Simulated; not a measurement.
**CH2Br2 (charge +1): geometry relaxation**

- system: CH2Br2, charge +1, multiplicity 2
- method: HF/6-31G*, UHF

The geometry was optimised with HF/6-31G*. Figures and captions count atoms from 1; the log counts them from 0 in places.

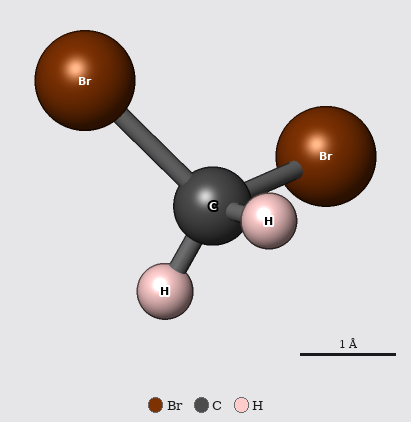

The starting structure (ball-and-stick view, seen at a tilt).

## Key numbers

- outcome: converged
- total energy: −5182.871010 hartree
- basis functions: 89
- largest force: 0.003 eV/Å
- ⟨S²⟩: 0.770
- SCF solution under orbital rotations: stable
- hardware: 1 thread of Arm Neoverse V2, 24 GiB of memory available, shared host
- wall time: 89 s
- peak memory: 0.3 GiB

## The input
```yaml
crystal:
  periodic: [false, false, false]
  atoms:
    - {symbol: Br, position_ang: [-0.586409, -0.875554, 1.506050]}
    - {symbol: C, position_ang: [-0.106706, 0.125989, -0.073060]}
    - {symbol: Br, position_ang: [1.619301, -0.343988, -0.798877]}
    - {symbol: H, position_ang: [-0.080944, 1.165202, 0.191262]}
    - {symbol: H, position_ang: [-0.845243, -0.071639, -0.825385]}
basis:
  gaussian:
    orbitals: "6-31G*"
total_charge: 1
magnetization:
  spin_polarized: true
  initial_magnetization: 1
hamiltonian:
  xc: hf
relax: {}
```

Launched with:
```bash
dft run job.yaml --threads 1 --pin off --max-ram 3480MiB --events-out events.jsonl --progress --plain --runs-dir runs
```

## Output
```
The last accepted step is kept in runs//last_step.txt (removed where the run ends without a failure and the disk answers)
Functional definition: HF
  name "HF"
  exchange = exact_x
  correlation = 0
931 factors; integrals over basis functions are off by at most 3.5e-4 eV
mean field evaluation 1: about -141031.3149 eV, gradient 1.0e1 eV
mean field evaluation 2: about -141031.3427 eV, gradient 1.0e1 eV
mean field evaluation 4: about -141032.1417 eV, gradient 1.9e0 eV
mean field evaluation 8: about -141032.1796 eV, gradient 2.6e-1 eV
mean field evaluation 16: about -141032.1812 eV, gradient 2.0e-3 eV
mean field evaluation 32: about -141032.8734 eV, gradient 2.4e-5 eV
mean field evaluation 64: about -141032.2224 eV, gradient 6.2e-1 eV
mean field evaluation 96: about -141032.8692 eV, gradient 6.6e-1 eV
mean field evaluation 128: about -141032.8734 eV, gradient 3.5e-2 eV
mean field evaluation 160: about -141031.9188 eV, gradient 9.5e-3 eV
mean field evaluation 192: about -141032.9356 eV, gradient 3.7e-6 eV
mean field -141032.93555792 eV, -5182.8647861964 hartree, gradient 3.7e-6 eV, S^2 0.761417; 7 other end points of the search recorded, 0 dependent functions left out
the calculation of the forces begins
reference -141032.93555792 eV, -5182.8647861964 hartree; 39, 38 occupied and 50, 51 virtual orbitals, 931 factors
WARN: the results are in doubt because the forces break the atoms' symmetry
relax step   1: F+E_penalty+E_count = -141032.93555792 eV  Δ(F+E_penalty+E_count) = +0.000e0 eV  max|allowed force component| = 1.675e0 eV/Å  Δτ_max = 0.0000 Å  (382 SCF iters, accepted)
these checks for a lower state are left out or cut short: starts, cluster_reference, orbital_swaps, neighbouring_geometries, increment
931 factors; integrals over basis functions are off by at most 3.6e-4 eV
mean field -141033.07071346 eV, -5182.8697530709 hartree, gradient 1.5e-5 eV, S^2 0.763723; 0 other end points of the search recorded, 0 dependent functions left out
[... from here on the field's lines of each further geometry are left out, up to the last ...]
relax step   2: F+E_penalty+E_count = -141033.07071346 eV  Δ(F+E_penalty+E_count) = -1.352e-1 eV  max|allowed force component| = 4.436e-1 eV/Å  Δτ_max = 0.1410 Å  (67 SCF iters, accepted)
relax step   3: F+E_penalty+E_count = -141033.08942117 eV  Δ(F+E_penalty+E_count) = -1.871e-2 eV  max|allowed force component| = 2.052e-1 eV/Å  Δτ_max = 0.0632 Å  (77 SCF iters, accepted)
relax step   4: F+E_penalty+E_count = -141033.09199759 eV  Δ(F+E_penalty+E_count) = -2.576e-3 eV  max|allowed force component| = 7.600e-2 eV/Å  Δτ_max = 0.0127 Å  (62 SCF iters, accepted)
relax step   5: F+E_penalty+E_count = -141033.09240152 eV  Δ(F+E_penalty+E_count) = -4.039e-4 eV  max|allowed force component| = 6.920e-2 eV/Å  Δτ_max = 0.0050 Å  (61 SCF iters, accepted)
relax step   6: F+E_penalty+E_count = -141033.07856008 eV  Δ(F+E_penalty+E_count) = +1.384e-2 eV  max|allowed force component| = 5.535e-1 eV/Å  Δτ_max = 0.1115 Å  (76 SCF iters, rejected (line search))
relax step   7: F+E_penalty+E_count = -141033.09347566 eV  Δ(F+E_penalty+E_count) = -1.074e-3 eV  max|allowed force component| = 6.074e-2 eV/Å  Δτ_max = 0.0101 Å  (71 SCF iters, accepted)
relax step   8: F+E_penalty+E_count = -141033.08469362 eV  Δ(F+E_penalty+E_count) = +8.782e-3 eV  max|allowed force component| = 5.872e-1 eV/Å  Δτ_max = 0.0978 Å  (78 SCF iters, rejected (line search))
relax step   9: F+E_penalty+E_count = -141033.09979757 eV  Δ(F+E_penalty+E_count) = -6.322e-3 eV  max|allowed force component| = 9.182e-2 eV/Å  Δτ_max = 0.0365 Å  (78 SCF iters, accepted)
relax step  10: F+E_penalty+E_count = -141033.10050767 eV  Δ(F+E_penalty+E_count) = -7.101e-4 eV  max|allowed force component| = 2.243e-1 eV/Å  Δτ_max = 0.0479 Å  (70 SCF iters, accepted)
relax step  11: F+E_penalty+E_count = -141033.10465110 eV  Δ(F+E_penalty+E_count) = -4.143e-3 eV  max|allowed force component| = 4.964e-2 eV/Å  Δτ_max = 0.0249 Å  (67 SCF iters, accepted)
relax step  12: F+E_penalty+E_count = -141033.10483445 eV  Δ(F+E_penalty+E_count) = -1.834e-4 eV  max|allowed force component| = 3.401e-2 eV/Å  Δτ_max = 0.0065 Å  (65 SCF iters, accepted)
relax step  13: F+E_penalty+E_count = -141033.10489814 eV  Δ(F+E_penalty+E_count) = -6.369e-5 eV  max|allowed force component| = 1.158e-2 eV/Å  Δτ_max = 0.0031 Å  (64 SCF iters, accepted)
the calculation of the forces begins
reference -141033.10490366 eV, -5182.8710095377 hartree; 39, 38 occupied and 50, 51 virtual orbitals, 931 factors
relax step  14: F+E_penalty+E_count = -141033.10490366 eV  Δ(F+E_penalty+E_count) = -5.524e-6 eV  max|allowed force component| = 1.905e-3 eV/Å  Δτ_max = 0.0007 Å  (58 SCF iters, accepted)
931 factors; integrals over basis functions are off by at most 3.7e-4 eV
mean field evaluation 352: about -141030.7657 eV, gradient 1.8e1 eV
mean field evaluation 384: about -141029.4669 eV, gradient 1.5e1 eV
```

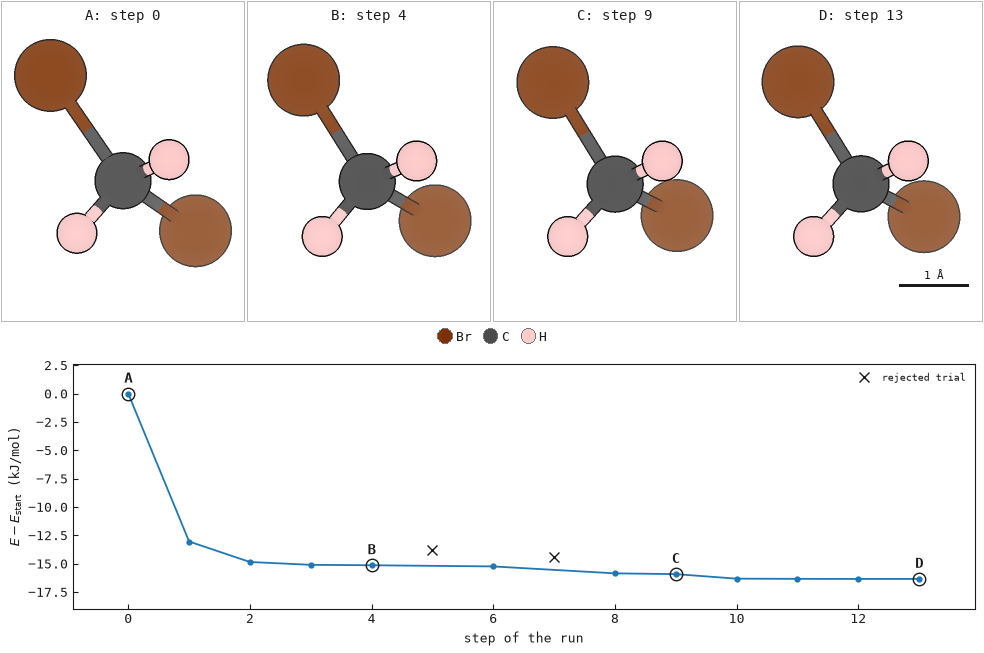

Frames of the relaxation (ball-and-stick view, seen at an oblique angle) above the curves, on which the letters mark them (the first geometry is step 0 here and step 1 in the log).

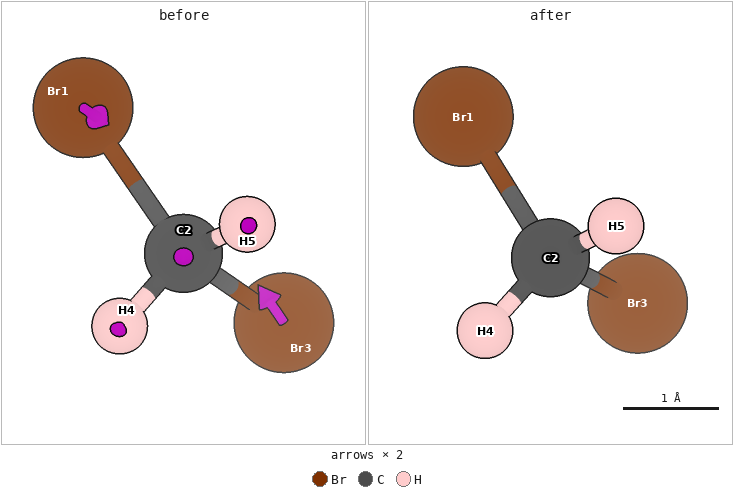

Before (left) and after (right) the relaxation, at one scale (ball-and-stick view, seen at an oblique angle). The pink arrows give the displacements, magnified 2 times. The largest moves after the best rigid fit, 0.26 Å, are those of Br1 and Br3. By element the largest moves are Br 0.26 Å, C 0.12 Å, H 0.09 Å. Among the angles that change: Br1–C2–Br3 113.8° → 93.5°, H4–C2–H5 111.6° → 116.1°, Br1–C2–H4 107.9° → 111.3°. Over 13 geometry steps the energy falls by 16.3 kJ/mol. Largest force component: 1.7 eV/Å at the start, 0.0019 eV/Å at the end. The line search rejected the trial steps at points 5, 7 (counted from 0) and went back. (Atoms are counted from 1 in the order of the input.)

```
mean field -141033.10490366 eV, -5182.8710095377 hartree, gradient 1.2e-5 eV, S^2 0.770003; 1 other end points of the search recorded, 0 dependent functions left out
the calculation of the forces begins
reference -141033.10490366 eV, -5182.8710095377 hartree; 39, 38 occupied and 50, 51 virtual orbitals, 931 factors
Total energy: -141033.10490366 eV, -5182.8710095377 hartree
Atom 0 at    -0.355166    -0.942566     1.413730 Å, force    -0.000221     0.001533    -0.001699 eV/Å
Atom 1 at    -0.178054     0.210356    -0.122061 Å, force     0.001157    -0.001905     0.001448 eV/Å
Atom 2 at     1.560713    -0.481618    -0.587392 Å, force    -0.000122     0.000199    -0.000150 eV/Å
Atom 3 at    -0.121351     1.241921     0.169809 Å, force    -0.000259     0.000327     0.000398 eV/Å
Atom 4 at    -0.906143    -0.028084    -0.874096 Å, force    -0.000555    -0.000153     0.000003 eV/Å
Dipole moment:    -0.308696     0.364545    -0.211429 e Å
```

## Trajectory as extended XYZ (Å, eV, eV/Å), 14 frames, from step=1 to step=14
```
5
Properties=species:S:1:pos:R:3:forces:R:3 step=1 energy=-141032.93556
Br   -0.5864   -0.8756    1.5061    0.5591  -0.0672  -0.3386
C    -0.1067    0.1260   -0.0731   -1.6752   0.4560   0.7047
Br    1.6193   -0.3440   -0.7989    0.6137  -0.3879   0.0106
H    -0.0809    1.1652    0.1913    0.3286   0.1249  -0.0853
H    -0.8452   -0.0716   -0.8254    0.1737  -0.1258  -0.2913
5
Properties=species:S:1:pos:R:3:forces:R:3 step=2 energy=-141033.07071
Br   -0.4601   -0.9330    1.4810    0.1245   0.2877  -0.4436
C    -0.1782    0.1721   -0.0754   -0.3709   0.1156   0.1382
Br    1.5898   -0.4150   -0.6904    0.3554  -0.2084  -0.0136
H    -0.0859    1.2188    0.1610   -0.0797  -0.1382   0.1260
H    -0.8656   -0.0430   -0.8762   -0.0293  -0.0566   0.1930
5
Properties=species:S:1:pos:R:3:forces:R:3 step=3 energy=-141033.08942
Br   -0.4136   -0.9268    1.4385    0.0251  -0.0178   0.0027
C    -0.1907    0.1902   -0.0881   -0.0405   0.0357  -0.0130
Br    1.6079   -0.4580   -0.6516   -0.2051   0.0878   0.0475
H    -0.1099    1.2316    0.1719    0.0833  -0.0964  -0.0544
H    -0.8937   -0.0369   -0.8708    0.1372  -0.0093   0.0172
5
Properties=species:S:1:pos:R:3:forces:R:3 step=4 energy=-141033.09200
Br   -0.4130   -0.9287    1.4404    0.0059  -0.0105   0.0084
C    -0.1935    0.1896   -0.0852    0.0325   0.0424  -0.0760
Br    1.5967   -0.4522   -0.6501   -0.0512   0.0093   0.0272
H    -0.1031    1.2300    0.1689   -0.0076  -0.0433   0.0016
H    -0.8870   -0.0387   -0.8739    0.0204   0.0021   0.0389
5
Properties=species:S:1:pos:R:3:forces:R:3 step=5 energy=-141033.09240
Br   -0.4095   -0.9293    1.4384    0.0071  -0.0155   0.0135
C    -0.1935    0.1909   -0.0867    0.0594   0.0202  -0.0692
Br    1.5936   -0.4535   -0.6464   -0.0429   0.0025   0.0292
H    -0.1035    1.2300    0.1685   -0.0137  -0.0067   0.0107
H    -0.8871   -0.0381   -0.8739   -0.0099  -0.0005   0.0158
5
Properties=species:S:1:pos:R:3:forces:R:3 step=6 energy=-141033.07856 accepted=F
Br   -0.3245   -0.9457    1.3945   -0.3090  -0.0802   0.3299
C    -0.1946    0.2203   -0.1218    0.4413  -0.3861   0.1380
Br    1.5351   -0.4895   -0.5585    0.4360  -0.0164  -0.3079
H    -0.1181    1.2385    0.1616   -0.0912   0.5535   0.1766
H    -0.8980   -0.0236   -0.8758   -0.4770  -0.0709  -0.3366
5
Properties=species:S:1:pos:R:3:forces:R:3 step=7 energy=-141033.09348
Br   -0.4028   -0.9307    1.4351    0.0292  -0.0138  -0.0052
C    -0.1908    0.1934   -0.0919    0.0607  -0.0206  -0.0206
Br    1.5875   -0.4560   -0.6387   -0.0320  -0.0133   0.0403
H    -0.1055    1.2301    0.1684   -0.0100   0.0546   0.0180
H    -0.8884   -0.0368   -0.8729   -0.0480  -0.0069  -0.0325
5
Properties=species:S:1:pos:R:3:forces:R:3 step=8 energy=-141033.08469 accepted=F
Br   -0.3321   -0.9450    1.3994   -0.2176  -0.0616   0.2386
C    -0.1734    0.2187   -0.1357   -0.1091  -0.1922   0.3159
Br    1.5354   -0.4869   -0.5619    0.5872  -0.0904  -0.3315
H    -0.1253    1.2372    0.1674    0.0114   0.4013   0.0769
H    -0.9046   -0.0239   -0.8692   -0.2719  -0.0571  -0.2998
5
Properties=species:S:1:pos:R:3:forces:R:3 step=9 energy=-141033.09980
Br   -0.3744   -0.9369    1.4213    0.0613  -0.0234  -0.0176
C    -0.1862    0.2024   -0.1063    0.0918  -0.0052  -0.0628
Br    1.5721   -0.4708   -0.6091   -0.0849  -0.0169   0.0845
H    -0.1142    1.2363    0.1679   -0.0115   0.0593   0.0279
H    -0.8973   -0.0310   -0.8738   -0.0567  -0.0138  -0.0321
5
Properties=species:S:1:pos:R:3:forces:R:3 step=10 energy=-141033.10051
Br   -0.3384   -0.9448    1.4038   -0.1402  -0.0479   0.1636
C    -0.1787    0.2140   -0.1260   -0.0729   0.0247   0.0248
Br    1.5502   -0.4889   -0.5706    0.2243   0.0003  -0.1689
H    -0.1245    1.2443    0.1679    0.0079   0.0334   0.0083
H    -0.9086   -0.0246   -0.8751   -0.0191  -0.0104  -0.0277
5
Properties=species:S:1:pos:R:3:forces:R:3 step=11 energy=-141033.10465
Br   -0.3572   -0.9424    1.4150    0.0145   0.0068  -0.0192
C    -0.1803    0.2090   -0.1188    0.0393   0.0047  -0.0353
Br    1.5632   -0.4808   -0.5903   -0.0496   0.0064   0.0296
H    -0.1206    1.2418    0.1687   -0.0021  -0.0089   0.0125
H    -0.9051   -0.0277   -0.8747   -0.0021  -0.0090   0.0124
5
Properties=species:S:1:pos:R:3:forces:R:3 step=12 energy=-141033.10483
Br   -0.3552   -0.9421    1.4132   -0.0014  -0.0077   0.0104
C    -0.1763    0.2106   -0.1237   -0.0340   0.0069   0.0172
Br    1.5600   -0.4816   -0.5868    0.0234  -0.0053  -0.0112
H    -0.1218    1.2417    0.1707    0.0044   0.0005  -0.0104
H    -0.9067   -0.0285   -0.8734    0.0076   0.0057  -0.0061
5
Properties=species:S:1:pos:R:3:forces:R:3 step=13 energy=-141033.10490
Br   -0.3553   -0.9425    1.4137    0.0005   0.0007  -0.0012
C    -0.1786    0.2103   -0.1216    0.0116  -0.0044  -0.0034
Br    1.5609   -0.4815   -0.5877   -0.0059   0.0012   0.0030
H    -0.1211    1.2419    0.1698   -0.0031   0.0012   0.0007
H    -0.9060   -0.0282   -0.8742   -0.0030   0.0014   0.0009
5
Properties=species:S:1:pos:R:3:forces:R:3 step=14 energy=-141033.10490
Br   -0.3552   -0.9426    1.4137   -0.0002   0.0015  -0.0017
C    -0.1781    0.2104   -0.1221    0.0012  -0.0019   0.0014
Br    1.5607   -0.4816   -0.5874   -0.0001   0.0002  -0.0001
H    -0.1214    1.2419    0.1698   -0.0003   0.0003   0.0004
H    -0.9061   -0.0281   -0.8741   -0.0006  -0.0002   0.0000
```

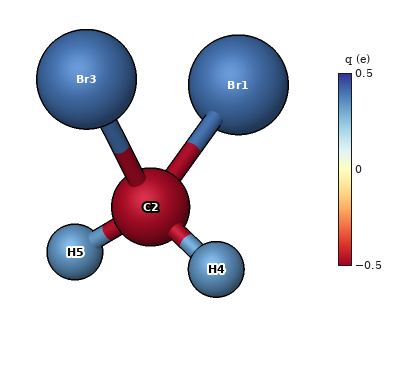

Mulliken charges, as the colour of each atom (ball-and-stick view, seen at a tilt; atoms are numbered from 1 in the order of the input). By element: Br +0.40, C −0.47 and H +0.34 e.
